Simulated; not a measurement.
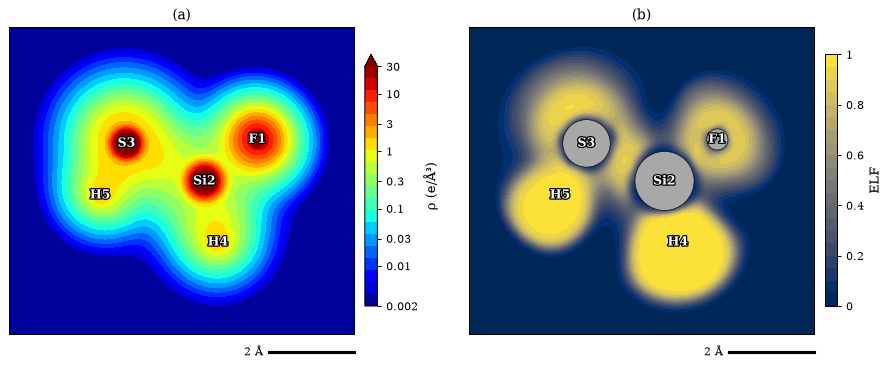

*FH2SSi (charge +1). (a) electron density; (b) electron localisation function on the molecular plane. Grey discs cover the atomic cores in the ELF map.*

Level of theory: RKS PBE-D4/def2-SVP.

```xyz
5

F    -1.9927    0.2851    0.3429
Si   -0.5179   -0.1792   -0.0292
S     0.9852    1.1368    0.4271
H    -0.4048   -1.5166   -0.6660
H     1.9302    0.2739   -0.0747
```

Question: Read the bonding off the picture.

Answer: The section cuts through F, Si, S and H sites. Si–F (1.59 Å): the density is about 1.1 e/Å³ at the midpoint; the ELF peaks at about 0.85 in the valence shell of F, 0.6 Å from its nucleus, and is about 0.40 at the midpoint. Si–S (2.05 Å): ρ at the midpoint is about 0.94 e/Å³; the ELF peaks at about 0.90 between the atoms (localised, covalent bonding). S–H (1.37 Å): ρ is about 1.4 e/Å³ halfway; the ELF climbs to about 1 towards the hydrogen, as it does in any bond to H. Si–H (1.49 Å): ρ is about 0.84 e/Å³ halfway; the ELF climbs to about 1 towards the hydrogen. The ELF also peaks beside F1 and S3, away from the bonds: lone-pair regions.

Cost: the PBE-D4/def2-SVP relaxation behind this (5 atoms in its input) took 8 s of wall time on one thread of AMD EPYC 7R13 (Zen 3), with a peak memory of 0.14 GiB. The command was `dft run input.yaml --threads 1 --pin off --max-ram 2048MiB --backend cpu --events-out ev --progress --plain --runs-dir out`. The host was shared, so the time is rough. The program was a development build.
